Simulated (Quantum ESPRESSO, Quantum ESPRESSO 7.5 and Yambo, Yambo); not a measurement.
## SnO2 (1T monolayer): one start, several treatments of the self-energy

Aim: compare treatments of exchange, screening and correlation for the gap of SnO2 (1T monolayer).

Calculated with Quantum ESPRESSO 7.5 and Yambo 5.3.0; PBE and many-body steps on it, plane waves.

## (1) Starting point

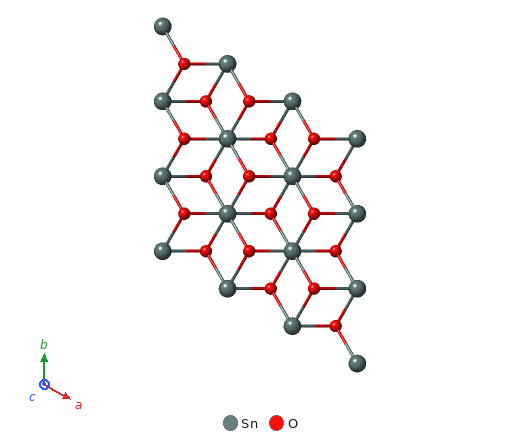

The cell as given, from above (tin teal, oxygen red). 3×3×1 cells are drawn. Some periodic images of atoms are drawn too.

The cell holds 3 atoms: 1 Sn and 2 O. Its edges and angles: a = 3.235 Å, b = 3.235 Å, c = 14.000 Å, α = 90.0°, β = 90.0°, γ = 120.0°. Vacuum lies along c.

The structure was relaxed with PBE. The runs that relaxed it are not among those shown.

## (2) Empty states on the mesh, 9×9×1 mesh, 263 bands

This step: Quantum ESPRESSO 7.5; DFT, PBE, plane waves, norm-conserving pseudopotentials.

The sums over transitions need many empty states on a uniform mesh; this step solves for them.

The input, pw.in:

```
&control
  calculation = 'nscf'
  prefix = 'x'
  outdir = 'o'
  pseudo_dir = 'pseudo'
/
&system
  ibrav = 0
  nat = 3
  ntyp = 2
  ecutwfc = 84.0
  nbnd = 263
  force_symmorphic = .true.
/
&electrons
  conv_thr = 1e-9
  electron_maxstep = 80
  diago_full_acc = .true.
  diago_thr_init = 5e-6
/
ATOMIC_SPECIES
  Sn 118.71 Sn.upf
  O 15.999 O.upf
CELL_PARAMETERS angstrom
  3.2351334295 0.0000000001 0.0000000000
  -1.6175667149 2.8017077345 0.0000000000
  0.0000000000 0.0000000000 14.0000000000
ATOMIC_POSITIONS crystal
  Sn 0.0000000000 0.0000000000 0.5000000000
  O 0.3333333333 0.6666666667 0.5723436290
  O 0.6666666667 0.3333333333 0.4276563710
K_POINTS automatic
  9 9 1 0 0 0
```

On the command line:

```
> OMP_NUM_THREADS=1 mpirun -n 4 pw.x -nk 4 -in pw.in > pw.out
```

The program printed:

```text
Program PWSCF v.7.5 starts

     This program is part of the open-source Quantum ESPRESSO suite
     for quantum simulation of materials; please cite
         "P. Giannozzi et al., J. Phys.:Condens. Matter 21 395502 (2009);
         "P. Giannozzi et al., J. Phys.:Condens. Matter 29 465901 (2017);
         "P. Giannozzi et al., J. Chem. Phys. 152 154105 (2020);
     in publications or presentations arising from this work. More details at

     Atomic positions and unit cell read from directory:
     o/x.save/

     Message from routine setup:
[...]
32.9915  33.0440  33.5852  33.8976  34.3506  34.8195  34.9646  35.3721
     [... 21 further rows ...]
    85.3240  85.6264  85.7294  86.0765  86.1622  86.3167  86.3830  87.3320
    87.4761  87.7737  88.0054  88.3966  88.5996  88.6172  88.9808

          k =-0.0000 0.3849 0.0000 ( 11114 PWs)   bands (ev):

     [... further k-points ...]

     highest occupied, lowest unoccupied level (ev):    -2.9513   -0.3953

     XML data file, pseudopotentials, collected wavefunctions

=------------------------------------------------------------------------------=
   JOB DONE.
=------------------------------------------------------------------------------=
```

Wall time 1.7 min (4 MPI ranks of Arm Neoverse V1, shared host); peak memory 1.2 GiB; 6.8 min of CPU time.

This step gave:

| Item | Value |
| --- | --- |
| gap | 2.556 eV |
| k of the valence top | 0.2222, 0.2222, 0 |
| k of the conduction bottom | 0, 0, 0 |
| least direct gap | 3.088 eV |
| k points computed | 12 |
| lowest point of the top converged band, above the valence top | 88.8701 eV |

On this mesh the gap is 2.556 eV.

The density comes from a self-consistent run that is not shown.

## (3) Conversion and set-up

This step: Yambo 5.3.0; conversion and set-up on PBE, plane waves, norm-conserving pseudopotentials.

The states are converted to the many-body program's format and the q mesh is built.

On the command line:

```
> (cd o/x.save; p2y > p2y.log; mv SAVE ../..); yambo > setup.log
```

The program printed:

```text
 Yambo, version 5.3.0

 [02] CORE Variables Setup
 =========================

  [02.01] Unit cells
  ==================

  Cell kind             :  HCP
  Atoms in the cell     :  Sn  O
  number of Sn atoms    :  1
  number of O  atoms    :  2

  List of atomic masses
  Mass of Sn    :  118.7100
  Mass of O     :  15.99900

  List of atomic coordinates    : [cc]
  Sn1       :   0.00000   0.00000  13.22808  order 1
  O1       : -0.49465E-09   3.5296       15.142      order 2
  O2       :   3.05676   1.76482  11.31415  order 3

[...]
K/Q-points units:
 rlu = crystal or reduced units; cc = cartesian coordinates; iku = interal k-units

 Q [ 1]         [rlu]:  0.000000  0.000000  0.000000
 Q [ 2]         [rlu]: -0.44209E-17  0.11111       0.0000
 Q [ 3]         [rlu]: -0.88417E-17  0.22222       0.0000
[...]
Q [ 8]         [rlu]:  0.111111  0.333333  0.000000
 Q [ 9]         [rlu]:  0.111111  0.444444  0.000000
 Q [10]         [rlu]:  0.222222  0.222222  0.000000
 Q [11]         [rlu]:  0.222222  0.333333  0.000000
 Q [12]         [rlu]:  0.333333  0.333333  0.000000

  [03.01] X indexes
  =================

   [03.01.01] Sigma indexes
   ========================

 [06] Game Over & Game summary
```

## (4) G0W0, Godby-Needs plasmon pole

Now the one-shot GW correction: screening in the RPA, then the self-energy of the levels asked for.

This step: G0W0 on PBE, plane waves, norm-conserving pseudopotentials.

The input, gw2.in:

```
HF_and_locXC
gw0
dyson
ppa
em1d
rim_cut
rim_w
RandQpts= 3000000
RandGvec= 100 RL
CUTGeo= "slab z"
RandGvecW= 9 RL
EXXRLvcs= 84 Ry
VXCRLvcs= 336 Ry
Chimod= "HARTREE"
% BndsRnXp
 1 | 131 |
%
NGsBlkXp= 10.5 Ry
% LongDrXp
 1 | 1 | 0 |
%
% GbndRnge
 1 | 131 |
%
DysSolver= "n"
ExtendOut
PPAPntXp= 27.21138 eV
% QPkrange
 10 | 10 | 16 | 19 |
 1 | 1 | 16 | 19 |
%
```

On the command line:

```
> OMP_NUM_THREADS=1 mpirun -n 4 yambo -F gw2.in -J gw2 -C gw2 > gw2.log
```

The program printed:

```text
 Yambo, version 5.3.0

 [02] CORE Variables Setup
 =========================

  [... cell, symmetries and grids as in the set-up ...]

  [02.05] Energies & Occupations
  ==============================

  [X] === General ===
  [X] Electronic Temperature                        :  0.000000  0.000000 [eV K]
  [X] Bosonic    Temperature                        :  0.000000  0.000000 [eV K]
  [X] Finite Temperature mode                       : no
  [X] El. density                                   :  0.26794E+24 [cm-3]
  [X] Fermi Level                                   : -2.951280 [eV]

  [X] === Gaps and Widths ===
  [X] Conduction Band Min                           :  2.556027 [eV]
  [X] Valence Band Max                              :  0.000000 [eV]
  [X] Filled Bands                                  :  17
  [X] Empty Bands                                   :   18  263
  [X] Direct Gap                                    :  3.088153 [eV]
  [X] Direct Gap localized at k                     :  1
  [X] Indirect Gap                                  :  2.556027 [eV]
  [X] Indirect Gap between kpts                     :  10   1
  [X] Last valence band width                       :  0.532127 [eV]
  [X] 1st conduction band width                     :  3.583984 [eV]

 [03] Transferred momenta grid and indexing
 ==========================================

 IBZ Q-points                                      :  12
 BZ  Q-points                                      :   81

 K/Q-points units:
 rlu = crystal or reduced units; cc = cartesian coordinates; iku = interal k-units

 Q [ 1]         [rlu]:  0.000000  0.000000  0.000000
 Q [ 2]         [rlu]: -0.44209E-17  0.11111       0.0000
 Q [ 3]         [rlu]: -0.88417E-17  0.22222       0.0000
 Q [ 4]         [rlu]: -0.13263E-16  0.33333       0.0000
 Q [ 5]         [rlu]: -0.17683E-16  0.44444       0.0000
 Q [ 6]         [rlu]:  0.111111  0.111111  0.000000
 Q [ 7]         [rlu]:  0.111111  0.222222  0.000000
 Q [ 8]         [rlu]:  0.111111  0.333333  0.000000
 Q [ 9]         [rlu]:  0.111111  0.444444  0.000000
 Q [10]         [rlu]:  0.222222  0.222222  0.000000
 Q [11]         [rlu]:  0.222222  0.333333  0.000000
 Q [12]         [rlu]:  0.333333  0.333333  0.000000

 [04] Coloumb potential Random Integration (RIM)
 ===============================================

 Performing RIM of v_slab

  [04.01] RIM initialization
  ==========================

  * Diagonal components only detected *

  8 x (sBL volume)        :  0.028609 [a.u.]
  sBZ random points       :  3000000
  Points outside the sBZ  :  24000829
  RL volume               :  0.289668 [a.u.]
  Integrated volume       :  0.289658 [a.u.]

  [04.02] RIM integrals
  =====================

  Gamma point sphere radius             :  0.030961 [a.u.]
  Points outside the sphere             :  2398884
  [Int_sBZ(q=0) 1/q^2]*(Vol_sBZ)^(-1/3) =:  7.234419
                                 should be <:  7.795600

  Summary of Coulomb integrals for non-metallic bands |Q|[au] RIM/Bare

  Q [1] 0.100000E-4 0.928013 * Q [2] 0.131861 0.895916
  Q [6] 0.228390 0.986431 * Q [3] 0.263722 0.997775
  Q [7] 0.348871 1.008275 * Q [4] 0.395582 1.009211
  Q [10] 0.456779 1.008870 * Q [8] 0.475431 1.008537
  Q [5] 0.527443 1.007563 * Q [11] 0.574768 1.006716
  Q [9] 0.604262 1.006179 * Q [12] 0.685169 1.004977
  Non-periodic chartesian directions : none
  Optical renormalization            :  26.45617 [au]
  Polarizability dimension           : length

 [05] Coloumb potential CutOffslab
 =================================

 Cut directionsZ
 Slab Cutoff:Z
 Symmetry test passed : yes

 [WARNING] [Xp] User bands 1-131 break level degeneracy

 [06] Dipoles
 ============

  [06.01] Setup: observables and procedures
  =========================================

 [07] Dynamic Dielectric Matrix (PPA)
 ====================================

 [WR./gw2//ndb.pp]---------------------------------------------------------------
  Brillouin Zone Q/K grids (IBZ/BZ)                :   12   81   12   81
[...]
BZ energy Double Grid                            : no
  BZ energy DbGd points                            : 0
  BZ Q point size factor                           : -1.000000
  X Optical Averaged directions                    : none

 [08] Local Exchange-Correlation + Non-Local Fock
 ================================================

 [VXC] Plane waves :   89057
 [EXS] Plane waves :  11159

 QP @ state[ 1 ] K range:  1  1
 QP @ state[ 1 ] b range:  16  19
 QP @ state[ 2 ] K range:  10  10
 QP @ state[ 2 ] b range:  16  19

 [xc] Functional : Perdew, Burke & Ernzerhof(X)+Perdew, Burke & Ernzerhof(C)
 [xc] LIBXC used to calculate xc functional
  PP Number of Atomic Species                      :  2
  NLCC RL compoments                               :   89057
  PP Number of Atomic Species                      :  2
  NLCC RL compoments                               :   89057

 [xc] E_xc :  -24.91480 [Ha]
      E_xc :  -49.82960 [Ry]

  Local XC kind (lXC) : Perdew, Burke & Ernzerhof(X)+Perdew, Burke & Ernzerhof(C)
  Non-Local XC kind (nlXC) : Hartree-Fock

  Corrections @ K [1] :  [eV]
 <16|nlXC|16> = -25.14570 -0.39922E-17 <16|lXC|16> = -20.24149 -0.37763E-15
 <17|nlXC|17> = -23.47795 -0.50398E-17 <17|lXC|17> = -17.88619  0.12224E-30
 <18|nlXC|18> = -12.25448  0.20812E-17 <18|lXC|18> = -15.50581  0.15812E-27
 <19|nlXC|19> = -8.291348  0.71669E-18 <19|lXC|19> = -12.54717 -0.75527E-15

  Corrections @ K [10] :  [eV]
 <16|nlXC|16> = -24.70367 -0.14730E-16 <16|lXC|16> = -19.28884 -0.18882E-15
 <17|nlXC|17> = -25.28462 -0.67892E-18 <17|lXC|17> = -19.69011 -0.18882E-15
 <18|nlXC|18> = -13.54487 -0.15468E-17 <18|lXC|18> = -18.81215  0.33043E-15
 <19|nlXC|19> = -6.816742 -0.80701E-19 <19|lXC|19> = -11.91809  0.47204E-16

 [09] Dyson equation: Newton solver
 ==================================

  [09.01] RIM-W interpolation
  ===========================

  [WARNING] RIM-W works only for 2D semiconductors with slab cutoff
  Found compatible q grid: 2D
  q_min[ 1 ]:  0.11111      0.29066E-12   0.0000     [rlu]
   0.111111  0.055556  0.000000 [iku]
  q_min[ 2 ]:  0.44209E-17  0.11111       0.0000     [rlu]
  -0.39658E-11  0.11111       0.0000     [iku]
  G-vectors :   9
  G-vectors loaded:   61
  Number of interpolated frequencies:  2

  Evaluating coefficients q = 0
  Evaluating coefficients q = 0

  [09.02] RIM-W integrals
  =======================

  8 x (sBL volume)        :  0.028609 [a.u.]
  sBZ random points       :  3000000
  Points outside the sBZ  :  24000829
  RL volume               :  0.289668 [a.u.]
  Integrated volume       :  0.289658 [a.u.]

  [09.03] RIM integrals
  =====================

  Comparison between head Wc = W - v averages: < Wc > [au] RIM-W/RIM

   < -Wc [Q = 1] > 0.127187E-1 0.833765E-5 * < -Wc [Q = 2] > 0.003623 0.003531
   < -Wc [Q = 3] > 0.837214E-3 0.826933E-3 * < -Wc [Q = 4] > 0.309184E-3 0.306471E-3
   < -Wc [Q = 5] > 0.145361E-3 0.144489E-3 * < -Wc [Q = 6] > 0.001167 0.001152
   < -Wc [Q = 7] > 0.426139E-3 0.422252E-3 * < -Wc [Q = 8] > 0.192541E-3 0.191367E-3
   < -Wc [Q = 9] > 0.100885E-3 0.100464E-3 * < -Wc [Q = 10] > 0.214913E-3 0.213663E-3
   < -Wc [Q = 11] > 0.116707E-3 0.116264E-3 * < -Wc [Q = 12] > 0.719648E-4 0.717871E-4

  Comparison between head Wc = W - v averages: < Wc > [au] RIM-W/RIM

   < -Wc [G = 1,G`=0] > 0.127187E-1 0.833765E-5 * < -Wc [G = 2,G`=0] >-0.921657E-3  0.00000
   < -Wc [G = 3,G`=0] >-0.921684E-3  0.00000 * < -Wc [G = 4,G`=0] > 0.320063E-4  0.00000
   < -Wc [G = 5,G`=0] > 0.320093E-4  0.00000 * < -Wc [G = 6,G`=0] > 0.181689E-4  0.00000
   < -Wc [G = 7,G`=0] > 0.181635E-4  0.00000 * < -Wc [G = 8,G`=0] >-0.819510E-5  0.00000
   < -Wc [G = 9,G`=0] >-0.819470E-5  0.00000

 [10] G0W0 (W PPA)
 =================

 [  GW  ] Bands range     :    1  131
 [GW/PPA] G damping       :  0.100000 [eV]

 QP @ state[ 1 ] K range:  1  1
 QP @ state[ 1 ] b range:  16  19
 QP @ state[ 2 ] K range:  10  10
 QP @ state[ 2 ] b range:  16  19

  Sc/G bands                                       :    1  131
  Sc/G damping                                     :  0.100000 ev
  Sc bands terminator                              : no
  Sx RL components                                 :  11159

  QP @ state[ 1 ] K range                          :  1  1
  QP @ state[ 1 ] b range                          :  16  19
  QP @ state[ 2 ] K range                          :  10  10
  QP @ state[ 2 ] b range                          :  16  19
  GF energies kind                                 : Perdew, Burke & Ernzerhof(X)+Perdew, Burke & Ernzerhof(C)
  GF WF`s kind                                     : Perdew, Burke & Ernzerhof(X)+Perdew, Burke & Ernzerhof(C)
  Xs energies kind                                 : Perdew, Burke & Ernzerhof(X)+Perdew, Burke & Ernzerhof(C)
  Xs WF`s kind                                     : Perdew, Burke & Ernzerhof(X)+Perdew, Burke & Ernzerhof(C)

 [14] Game Over & Game summary
```

This step gave:

```
G0W0 gap on the points computed              : 4.873 eV
starting gap on the mesh                     : 2.556 eV
k of the valence top                         : 0.2222, 0.2222, 0
k of the conduction bottom                   : 0, 0, 0
least direct G0W0 gap on the computed points : 5.487 eV
Z at the valence top                         : 0.7747
Z at the conduction bottom                   : 0.8300
```

The gap on the mesh goes from 2.56 eV to 4.87 eV, a correction of +2.32 eV.

[end of part 1 of 2]

[Paths, hosts, dates, memory and timing lines, banners, echoed tables and standing remarks are left out of the program output.]

[Logs are printed without paths, hosts, clocks, repeated set-up lines and the standing remarks that a program may print on its own settings, such as how far it seeks lower states.]

[Runs of the session that timed out or met a known fault of the program may be left out.]

[Hosts, paths, dates, database ids (printed as entryN), source tags and the programs' standing remarks are cut or masked in the printed files.]
